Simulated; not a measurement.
**Run report: CH₈GaP, molecular dynamics (part 1 of 4)**

The run: molecular dynamics of CH₈GaP. Method and program: RKS PBE0-D4/def2-SVP.

It belongs to a series of runs on one base structure; here: dynamics from the highest image of the converged band. Figures and captions count atoms from 1; the log counts them from 0 in places.

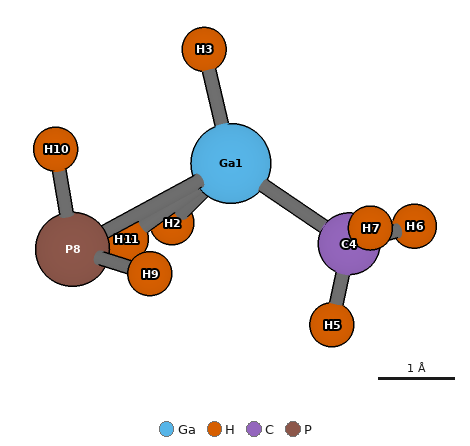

**Figure 1.** The input geometry (ball-and-stick view, seen at a tilt; atoms are numbered from 1 in the order of the input). Sticks mark near contacts. Bond lengths as drawn: C–Ga 1.96 Å, C–H 1.10 Å, Ga–H 1.55 to 1.76 Å, Ga–P 2.67 Å and H–P 1.42 to 1.43 Å.

## Input file
```yaml
crystal:
  periodic: [false, false, false]
  atoms:
    - { symbol: Ga, position_ang: [0.035158, -0.208878, 0.038797] }
    - { symbol: H, position_ang: [-0.242928, 0.062505, 1.723397] }
    - { symbol: H, position_ang: [1.50058, 0.225779, -0.233945] }
    - { symbol: C, position_ang: [-1.680757, -0.099905, -0.897299] }
    - { symbol: H, position_ang: [-2.472741, -0.543176, -0.276703] }
    - { symbol: H, position_ang: [-1.947664, 0.946233, -1.108749] }
    - { symbol: H, position_ang: [-1.634811, -0.645723, -1.851015] }
    - { symbol: P, position_ang: [0.19041, -2.690524, 1.008829] }
    - { symbol: H, position_ang: [-0.604657, -2.937701, -0.148878] }
    - { symbol: H, position_ang: [1.440702, -2.69531, 0.32597] }
    - { symbol: H, position_ang: [-0.09569, -1.0225, 1.592297] }
basis:
  gaussian: { orbitals: def2-SVP }
hamiltonian:
  xc: pbe0
  dispersion: d4
md:
  timestep: 0.5
  n_steps: 200
  ensemble: nve
  temperature: 300.0
  initial_velocities: maxwell_boltzmann
  seed: 6847
```

Run on 2 threads of Arm Neoverse V2, 24 GiB of memory available, shared host.

Command:
```bash
dft run input.yaml --threads 2 --pin off --max-ram 3072MiB --backend cpu --events-out ev --progress --plain --runs-dir out
```

## What the program printed
```
Engine: dft, aarch64-unknown-linux-gnu
Functional definition: PBE0
  parameter a = 0.25
  parameter kappa = 0.804
  parameter beta = 0.06672455060314922
  exchange = (1 - a)*pbe_x(kappa = kappa, mu = beta*pi^2/3) + a*exact_x
  correlation = pbe_c(beta = beta)
1121 factors; integrals over basis functions are off by at most 3.6e-4 eV
mean field evaluation 1: about -62805.2482 eV, gradient 4.6e1 eV
mean field evaluation 2: about -62802.5725 eV, gradient 5.5e1 eV
mean field evaluation 4: about -62810.0001 eV, gradient 1.1e0 eV
mean field evaluation 8: about -62810.0105 eV, gradient 2.2e-2 eV
mean field -62810.01046595 eV, -2308.2253104695 hartree, gradient 9.7e-6 eV, S^2 0.000000; 0 other end points of the search recorded, 0 dependent functions left out
the calculation of the forces begins
reference -62810.01049543 eV, -2308.2253115529 hartree; 30, 30 occupied and 74, 74 virtual orbitals, 1121 factors
md step     0: t =     0.00 fs  T =   300.0 K  F+E_penalty+E_count = -62810.20571904 eV  E_kin = 0.349002 eV  conserved = -62809.85671704 eV  (25 SCF iters)
these checks for a lower state are left out or cut short: starts, cluster_reference, orbital_swaps, neighbouring_geometries, increment
1121 factors; integrals over basis functions are off by at most 3.7e-4 eV
mean field evaluation 16: about -62809.9931 eV, gradient 1.0e0 eV
mean field -62810.00328913 eV, -2308.2250467262 hartree, gradient 5.3e-5 eV, S^2 0.000000; 0 other end points of the search recorded, 0 dependent functions left out
the calculation of the forces begins
reference -62810.00331859 eV, -2308.2250478089 hartree; 30, 30 occupied and 74, 74 virtual orbitals, 1121 factors
md step     1: t =     0.50 fs  T =   294.0 K  F+E_penalty+E_count = -62810.19868973 eV  E_kin = 0.342044 eV  conserved = -62809.85664541 eV  (25 SCF iters)
[... from here on the SCF iterations and repeated set-up lines of each step are left out, up to the last step ...]
md step     2: t =     1.00 fs  T =   277.5 K  F+E_penalty+E_count = -62810.17929608 eV  E_kin = 0.322872 eV  conserved = -62809.85642444 eV  (25 SCF iters)
md step     3: t =     1.50 fs  T =   253.5 K  F+E_penalty+E_count = -62810.15106108 eV  E_kin = 0.294953 eV  conserved = -62809.85610827 eV  (25 SCF iters)
md step     4: t =     2.00 fs  T =   226.3 K  F+E_penalty+E_count = -62810.11899553 eV  E_kin = 0.263220 eV  conserved = -62809.85577530 eV  (25 SCF iters)
md step     5: t =     2.50 fs  T =   200.2 K  F+E_penalty+E_count = -62810.08835488 eV  E_kin = 0.232847 eV  conserved = -62809.85550793 eV  (25 SCF iters)
md step     6: t =     3.00 fs  T =   178.8 K  F+E_penalty+E_count = -62810.06336105 eV  E_kin = 0.207997 eV  conserved = -62809.85536384 eV  (25 SCF iters)
md step     7: t =     3.50 fs  T =   164.1 K  F+E_penalty+E_count = -62810.04629934 eV  E_kin = 0.190939 eV  conserved = -62809.85536064 eV  (25 SCF iters)
md step     8: t =     4.00 fs  T =   156.3 K  F+E_penalty+E_count = -62810.03725622 eV  E_kin = 0.181786 eV  conserved = -62809.85547047 eV  (26 SCF iters)
md step     9: t =     4.50 fs  T =   153.8 K  F+E_penalty+E_count = -62810.03454534 eV  E_kin = 0.178910 eV  conserved = -62809.85563518 eV  (25 SCF iters)
md step    10: t =     5.00 fs  T =   154.6 K  F+E_penalty+E_count = -62810.03561216 eV  E_kin = 0.179825 eV  conserved = -62809.85578740 eV  (25 SCF iters)
md step    11: t =     5.50 fs  T =   156.6 K  F+E_penalty+E_count = -62810.03808752 eV  E_kin = 0.182216 eV  conserved = -62809.85587170 eV  (25 SCF iters)
md step    12: t =     6.00 fs  T =   158.8 K  F+E_penalty+E_count = -62810.04065525 eV  E_kin = 0.184795 eV  conserved = -62809.85586055 eV  (25 SCF iters)
md step    13: t =     6.50 fs  T =   161.4 K  F+E_penalty+E_count = -62810.04347983 eV  E_kin = 0.187717 eV  conserved = -62809.85576273 eV  (26 SCF iters)
md step    14: t =     7.00 fs  T =   165.4 K  F+E_penalty+E_count = -62810.04806428 eV  E_kin = 0.192443 eV  conserved = -62809.85562090 eV  (25 SCF iters)
md step    15: t =     7.50 fs  T =   172.9 K  F+E_penalty+E_count = -62810.05658108 eV  E_kin = 0.201084 eV  conserved = -62809.85549674 eV  (25 SCF iters)
md step    16: t =     8.00 fs  T =   185.2 K  F+E_penalty+E_count = -62810.07092226 eV  E_kin = 0.215478 eV  conserved = -62809.85544425 eV  (25 SCF iters)
md step    17: t =     8.50 fs  T =   203.2 K  F+E_penalty+E_count = -62810.09187497 eV  E_kin = 0.236390 eV  conserved = -62809.85548510 eV  (25 SCF iters)
md step    18: t =     9.00 fs  T =   226.2 K  F+E_penalty+E_count = -62810.11879632 eV  E_kin = 0.263197 eV  conserved = -62809.85559979 eV  (25 SCF iters)
md step    19: t =     9.50 fs  T =   252.9 K  F+E_penalty+E_count = -62810.14991412 eV  E_kin = 0.294172 eV  conserved = -62809.85574225 eV  (25 SCF iters)
md step    20: t =    10.00 fs  T =   281.2 K  F+E_penalty+E_count = -62810.18304135 eV  E_kin = 0.327175 eV  conserved = -62809.85586649 eV  (25 SCF iters)
md step    21: t =    10.50 fs  T =   309.8 K  F+E_penalty+E_count = -62810.21630055 eV  E_kin = 0.360349 eV  conserved = -62809.85595132 eV  (25 SCF iters)
md step    22: t =    11.00 fs  T =   337.4 K  F+E_penalty+E_count = -62810.24848848 eV  E_kin = 0.392480 eV  conserved = -62809.85600864 eV  (25 SCF iters)
md step    23: t =    11.50 fs  T =   363.5 K  F+E_penalty+E_count = -62810.27892878 eV  E_kin = 0.422851 eV  conserved = -62809.85607817 eV  (25 SCF iters)
md step    24: t =    12.00 fs  T =   387.4 K  F+E_penalty+E_count = -62810.30690324 eV  E_kin = 0.450698 eV  conserved = -62809.85620551 eV  (24 SCF iters, 3 dispersion substeps)
md step    25: t =    12.50 fs  T =   407.9 K  F+E_penalty+E_count = -62810.33097681 eV  E_kin = 0.474563 eV  conserved = -62809.85641356 eV  (24 SCF iters, 3 dispersion substeps)
md step    26: t =    13.00 fs  T =   422.9 K  F+E_penalty+E_count = -62810.34865960 eV  E_kin = 0.491982 eV  conserved = -62809.85667747 eV  (24 SCF iters, 3 dispersion substeps)
md step    27: t =    13.50 fs  T =   429.7 K  F+E_penalty+E_count = -62810.35680288 eV  E_kin = 0.499894 eV  conserved = -62809.85690858 eV  (24 SCF iters, 3 dispersion substeps)
md step    28: t =    14.00 fs  T =   426.3 K  F+E_penalty+E_count = -62810.35288896 eV  E_kin = 0.495909 eV  conserved = -62809.85698003 eV  (25 SCF iters, 3 dispersion substeps)
md step    29: t =    14.50 fs  T =   412.7 K  F+E_penalty+E_count = -62810.33686112 eV  E_kin = 0.480077 eV  conserved = -62809.85678363 eV  (25 SCF iters, 3 dispersion substeps)
md step    30: t =    15.00 fs  T =   392.3 K  F+E_penalty+E_count = -62810.31263584 eV  E_kin = 0.456332 eV  conserved = -62809.85630432 eV  (24 SCF iters, 3 dispersion substeps)
md step    31: t =    15.50 fs  T =   371.8 K  F+E_penalty+E_count = -62810.28820401 eV  E_kin = 0.432534 eV  conserved = -62809.85566959 eV  (24 SCF iters, 3 dispersion substeps)
md step    32: t =    16.00 fs  T =   359.8 K  F+E_penalty+E_count = -62810.27364088 eV  E_kin = 0.418520 eV  conserved = -62809.85512130 eV  (24 SCF iters, 3 dispersion substeps)
md step    33: t =    16.50 fs  T =   363.3 K  F+E_penalty+E_count = -62810.27749126 eV  E_kin = 0.422593 eV  conserved = -62809.85489809 eV  (24 SCF iters, 3 dispersion substeps)
md step    34: t =    17.00 fs  T =   385.2 K  F+E_penalty+E_count = -62810.30324467 eV  E_kin = 0.448146 eV  conserved = -62809.85509859 eV  (24 SCF iters, 3 dispersion substeps)
md step    35: t =    17.50 fs  T =   423.1 K  F+E_penalty+E_count = -62810.34785329 eV  E_kin = 0.492220 eV  conserved = -62809.85563346 eV  (24 SCF iters, 3 dispersion substeps)
md step    36: t =    18.00 fs  T =   470.0 K  F+E_penalty+E_count = -62810.40301390 eV  E_kin = 0.546719 eV  conserved = -62809.85629535 eV  (24 SCF iters, 3 dispersion substeps)
md step    37: t =    18.50 fs  T =   516.9 K  F+E_penalty+E_count = -62810.45823480 eV  E_kin = 0.601354 eV  conserved = -62809.85688096 eV  (24 SCF iters, 3 dispersion substeps)
md step    38: t =    19.00 fs  T =   555.9 K  F+E_penalty+E_count = -62810.50394993 eV  E_kin = 0.646683 eV  conserved = -62809.85726734 eV  (24 SCF iters, 3 dispersion substeps)
md step    39: t =    19.50 fs  T =   581.2 K  F+E_penalty+E_count = -62810.53351183 eV  E_kin = 0.676092 eV  conserved = -62809.85741950 eV  (24 SCF iters, 3 dispersion substeps)
md step    40: t =    20.00 fs  T =   590.1 K  F+E_penalty+E_count = -62810.54389728 eV  E_kin = 0.686542 eV  conserved = -62809.85735507 eV  (25 SCF iters, 3 dispersion substeps)
md step    41: t =    20.50 fs  T =   583.2 K  F+E_penalty+E_count = -62810.53556204 eV  E_kin = 0.678446 eV  conserved = -62809.85711589 eV  (24 SCF iters, 3 dispersion substeps)
md step    42: t =    21.00 fs  T =   563.1 K  F+E_penalty+E_count = -62810.51187374 eV  E_kin = 0.655124 eV  conserved = -62809.85674942 eV  (24 SCF iters, 3 dispersion substeps)
md step    43: t =    21.50 fs  T =   534.7 K  F+E_penalty+E_count = -62810.47836127 eV  E_kin = 0.622051 eV  conserved = -62809.85631062 eV  (24 SCF iters, 3 dispersion substeps)
md step    44: t =    22.00 fs  T =   503.7 K  F+E_penalty+E_count = -62810.44181827 eV  E_kin = 0.585955 eV  conserved = -62809.85586285 eV  (24 SCF iters, 3 dispersion substeps)
md step    45: t =    22.50 fs  T =   476.0 K  F+E_penalty+E_count = -62810.40926919 eV  E_kin = 0.553796 eV  conserved = -62809.85547326 eV  (24 SCF iters, 3 dispersion substeps)
md step    46: t =    23.00 fs  T =   457.0 K  F+E_penalty+E_count = -62810.38687000 eV  E_kin = 0.531666 eV  conserved = -62809.85520375 eV  (24 SCF iters, 3 dispersion substeps)
md step    47: t =    23.50 fs  T =   450.3 K  F+E_penalty+E_count = -62810.37890677 eV  E_kin = 0.523812 eV  conserved = -62809.85509497 eV  (24 SCF iters, 3 dispersion substeps)
md step    48: t =    24.00 fs  T =   457.3 K  F+E_penalty+E_count = -62810.38712256 eV  E_kin = 0.531966 eV  conserved = -62809.85515702 eV  (24 SCF iters, 3 dispersion substeps)
md step    49: t =    24.50 fs  T =   477.2 K  F+E_penalty+E_count = -62810.41053362 eV  E_kin = 0.555161 eV  conserved = -62809.85537235 eV  (25 SCF iters, 3 dispersion substeps)
md step    50: t =    25.00 fs  T =   507.2 K  F+E_penalty+E_count = -62810.44572625 eV  E_kin = 0.590026 eV  conserved = -62809.85570021 eV  (25 SCF iters, 3 dispersion substeps)
md step    51: t =    25.50 fs  T =   542.8 K  F+E_penalty+E_count = -62810.48749910 eV  E_kin = 0.631405 eV  conserved = -62809.85609363 eV  (25 SCF iters, 3 dispersion substeps)
md step    52: t =    26.00 fs  T =   578.6 K  F+E_penalty+E_count = -62810.52963823 eV  E_kin = 0.673132 eV  conserved = -62809.85650619 eV  (25 SCF iters, 3 dispersion substeps)
md step    53: t =    26.50 fs  T =   609.3 K  F+E_penalty+E_count = -62810.56570561 eV  E_kin = 0.708816 eV  conserved = -62809.85689008 eV  (25 SCF iters, 3 dispersion substeps)
md step    54: t =    27.00 fs  T =   629.8 K  F+E_penalty+E_count = -62810.58983997 eV  E_kin = 0.732646 eV  conserved = -62809.85719359 eV  (25 SCF iters, 3 dispersion substeps)
md step    55: t =    27.50 fs  T =   636.3 K  F+E_penalty+E_count = -62810.59761661 eV  E_kin = 0.740260 eV  conserved = -62809.85735635 eV  (25 SCF iters, 3 dispersion substeps)
md step    56: t =    28.00 fs  T =   627.2 K  F+E_penalty+E_count = -62810.58698585 eV  E_kin = 0.729667 eV  conserved = -62809.85731840 eV  (25 SCF iters, 3 dispersion substeps)
md step    57: t =    28.50 fs  T =   603.5 K  F+E_penalty+E_count = -62810.55914905 eV  E_kin = 0.702108 eV  conserved = -62809.85704095 eV  (25 SCF iters, 3 dispersion substeps)
md step    58: t =    29.00 fs  T =   569.5 K  F+E_penalty+E_count = -62810.51904191 eV  E_kin = 0.662501 eV  conserved = -62809.85654044 eV  (25 SCF iters, 3 dispersion substeps)
md step    59: t =    29.50 fs  T =   532.1 K  F+E_penalty+E_count = -62810.47493555 eV  E_kin = 0.619014 eV  conserved = -62809.85592194 eV  (25 SCF iters, 3 dispersion substeps)
md step    60: t =    30.00 fs  T =   499.7 K  F+E_penalty+E_count = -62810.43672824 eV  E_kin = 0.581357 eV  conserved = -62809.85537120 eV  (25 SCF iters, 3 dispersion substeps)
md step    61: t =    30.50 fs  T =   479.6 K  F+E_penalty+E_count = -62810.41306267 eV  E_kin = 0.557970 eV  conserved = -62809.85509234 eV  (25 SCF iters, 3 dispersion substeps)
md step    62: t =    31.00 fs  T =   475.4 K  F+E_penalty+E_count = -62810.40827995 eV  E_kin = 0.553084 eV  conserved = -62809.85519576 eV  (25 SCF iters, 3 dispersion substeps)
md step    63: t =    31.50 fs  T =   485.8 K  F+E_penalty+E_count = -62810.42082773 eV  E_kin = 0.565208 eV  conserved = -62809.85561932 eV  (25 SCF iters, 3 dispersion substeps)
md step    64: t =    32.00 fs  T =   505.5 K  F+E_penalty+E_count = -62810.44420661 eV  E_kin = 0.588047 eV  conserved = -62809.85615934 eV  (25 SCF iters, 3 dispersion substeps)
md step    65: t =    32.50 fs  T =   527.3 K  F+E_penalty+E_count = -62810.46999583 eV  E_kin = 0.613404 eV  conserved = -62809.85659204 eV  (25 SCF iters, 3 dispersion substeps)
md step    66: t =    33.00 fs  T =   545.3 K  F+E_penalty+E_count = -62810.49120353 eV  E_kin = 0.634411 eV  conserved = -62809.85679221 eV  (25 SCF iters, 3 dispersion substeps)
md step    67: t =    33.50 fs  T =   556.5 K  F+E_penalty+E_count = -62810.50422007 eV  E_kin = 0.647453 eV  conserved = -62809.85676731 eV  (25 SCF iters, 3 dispersion substeps)
md step    68: t =    34.00 fs  T =   560.6 K  F+E_penalty+E_count = -62810.50883113 eV  E_kin = 0.652223 eV  conserved = -62809.85660854 eV  (25 SCF iters, 3 dispersion substeps)
md step    69: t =    34.50 fs  T =   559.2 K  F+E_penalty+E_count = -62810.50695373 eV  E_kin = 0.650538 eV  conserved = -62809.85641557 eV  (25 SCF iters, 3 dispersion substeps)
md step    70: t =    35.00 fs  T =   554.4 K  F+E_penalty+E_count = -62810.50118238 eV  E_kin = 0.644935 eV  conserved = -62809.85624721 eV  (25 SCF iters, 3 dispersion substeps)
md step    71: t =    35.50 fs  T =   548.2 K  F+E_penalty+E_count = -62810.49389181 eV  E_kin = 0.637778 eV  conserved = -62809.85611428 eV  (25 SCF iters, 3 dispersion substeps)
md step    72: t =    36.00 fs  T =   542.4 K  F+E_penalty+E_count = -62810.48703510 eV  E_kin = 0.631037 eV  conserved = -62809.85599850 eV  (25 SCF iters, 3 dispersion substeps)
md step    73: t =    36.50 fs  T =   538.5 K  F+E_penalty+E_count = -62810.48236566 eV  E_kin = 0.626485 eV  conserved = -62809.85588040 eV  (25 SCF iters, 3 dispersion substeps)
md step    74: t =    37.00 fs  T =   538.1 K  F+E_penalty+E_count = -62810.48171145 eV  E_kin = 0.625958 eV  conserved = -62809.85575316 eV  (25 SCF iters, 3 dispersion substeps)
md step    75: t =    37.50 fs  T =   542.8 K  F+E_penalty+E_count = -62810.48706651 eV  E_kin = 0.631443 eV  conserved = -62809.85562380 eV  (25 SCF iters, 3 dispersion substeps)
md step    76: t =    38.00 fs  T =   554.4 K  F+E_penalty+E_count = -62810.50042793 eV  E_kin = 0.644909 eV  conserved = -62809.85551935 eV  (25 SCF iters, 3 dispersion substeps)
md step    77: t =    38.50 fs  T =   574.1 K  F+E_penalty+E_count = -62810.52337094 eV  E_kin = 0.667893 eV  conserved = -62809.85547776 eV  (25 SCF iters, 3 dispersion substeps)
md step    78: t =    39.00 fs  T =   602.5 K  F+E_penalty+E_count = -62810.55645550 eV  E_kin = 0.700915 eV  conserved = -62809.85554069 eV  (25 SCF iters, 3 dispersion substeps)
md step    79: t =    39.50 fs  T =   638.6 K  F+E_penalty+E_count = -62810.59859609 eV  E_kin = 0.742855 eV  conserved = -62809.85574147 eV  (26 SCF iters, 3 dispersion substeps)
md step    80: t =    40.00 fs  T =   679.5 K  F+E_penalty+E_count = -62810.64659723 eV  E_kin = 0.790512 eV  conserved = -62809.85608555 eV  (25 SCF iters, 3 dispersion substeps)
md step    81: t =    40.50 fs  T =   720.8 K  F+E_penalty+E_count = -62810.69510492 eV  E_kin = 0.838563 eV  conserved = -62809.85654211 eV  (25 SCF iters, 3 dispersion substeps)
md step    82: t =    41.00 fs  T =   756.5 K  F+E_penalty+E_count = -62810.73715102 eV  E_kin = 0.880114 eV  conserved = -62809.85703740 eV  (25 SCF iters, 3 dispersion substeps)
md step    83: t =    41.50 fs  T =   780.4 K  F+E_penalty+E_count = -62810.76536176 eV  E_kin = 0.907903 eV  conserved = -62809.85745868 eV  (25 SCF iters, 3 dispersion substeps)
md step    84: t =    42.00 fs  T =   787.4 K  F+E_penalty+E_count = -62810.77372769 eV  E_kin = 0.916055 eV  conserved = -62809.85767316 eV  (25 SCF iters, 3 dispersion substeps)
md step    85: t =    42.50 fs  T =   775.4 K  F+E_penalty+E_count = -62810.75962787 eV  E_kin = 0.902063 eV  conserved = -62809.85756499 eV  (25 SCF iters, 3 dispersion substeps)
md step    86: t =    43.00 fs  T =   746.5 K  F+E_penalty+E_count = -62810.72554406 eV  E_kin = 0.868462 eV  conserved = -62809.85708182 eV  (23 SCF iters, 3 dispersion substeps)
md step    87: t =    43.50 fs  T =   707.8 K  F+E_penalty+E_count = -62810.67967845 eV  E_kin = 0.823378 eV  conserved = -62809.85630066 eV  (23 SCF iters, 3 dispersion substeps)
md step    88: t =    44.00 fs  T =   669.8 K  F+E_penalty+E_count = -62810.63460126 eV  E_kin = 0.779151 eV  conserved = -62809.85544999 eV  (22 SCF iters, 3 dispersion substeps)
md step    89: t =    44.50 fs  T =   643.7 K  F+E_penalty+E_count = -62810.60365711 eV  E_kin = 0.748806 eV  conserved = -62809.85485072 eV  (23 SCF iters, 3 dispersion substeps)
md step    90: t =    45.00 fs  T =   637.3 K  F+E_penalty+E_count = -62810.59611532 eV  E_kin = 0.741353 eV  conserved = -62809.85476207 eV  (23 SCF iters, 3 dispersion substeps)
md step    91: t =    45.50 fs  T =   651.7 K  F+E_penalty+E_count = -62810.61332287 eV  E_kin = 0.758095 eV  conserved = -62809.85522782 eV  (23 SCF iters, 3 dispersion substeps)
md step    92: t =    46.00 fs  T =   680.8 K  F+E_penalty+E_count = -62810.64806447 eV  E_kin = 0.792017 eV  conserved = -62809.85604742 eV  (23 SCF iters, 3 dispersion substeps)
md step    93: t =    46.50 fs  T =   714.0 K  F+E_penalty+E_count = -62810.68755268 eV  E_kin = 0.830659 eV  conserved = -62809.85689337 eV  (23 SCF iters, 3 dispersion substeps)
md step    94: t =    47.00 fs  T =   740.0 K  F+E_penalty+E_count = -62810.71833213 eV  E_kin = 0.860843 eV  conserved = -62809.85748926 eV  (23 SCF iters, 3 dispersion substeps)
md step    95: t =    47.50 fs  T =   750.3 K  F+E_penalty+E_count = -62810.73058158 eV  E_kin = 0.872880 eV  conserved = -62809.85770142 eV  (23 SCF iters, 3 dispersion substeps)
md step    96: t =    48.00 fs  T =   741.6 K  F+E_penalty+E_count = -62810.72030398 eV  E_kin = 0.862762 eV  conserved = -62809.85754186 eV  (24 SCF iters, 3 dispersion substeps)
md step    97: t =    48.50 fs  T =   715.4 K  F+E_penalty+E_count = -62810.68931293 eV  E_kin = 0.832201 eV  conserved = -62809.85711178 eV  (24 SCF iters, 3 dispersion substeps)
md step    98: t =    49.00 fs  T =   676.7 K  F+E_penalty+E_count = -62810.64378721 eV  E_kin = 0.787243 eV  conserved = -62809.85654389 eV  (23 SCF iters, 3 dispersion substeps)
md step    99: t =    49.50 fs  T =   632.9 K  F+E_penalty+E_count = -62810.59223756 eV  E_kin = 0.736270 eV  conserved = -62809.85596771 eV  (23 SCF iters, 3 dispersion substeps)
```

The PBE0-D4/def2-SVP dynamics run behind this (11 atoms in its input) took 7 min of wall time on 2 threads of Arm Neoverse V2. The machine was shared with other jobs. The program was a development build.
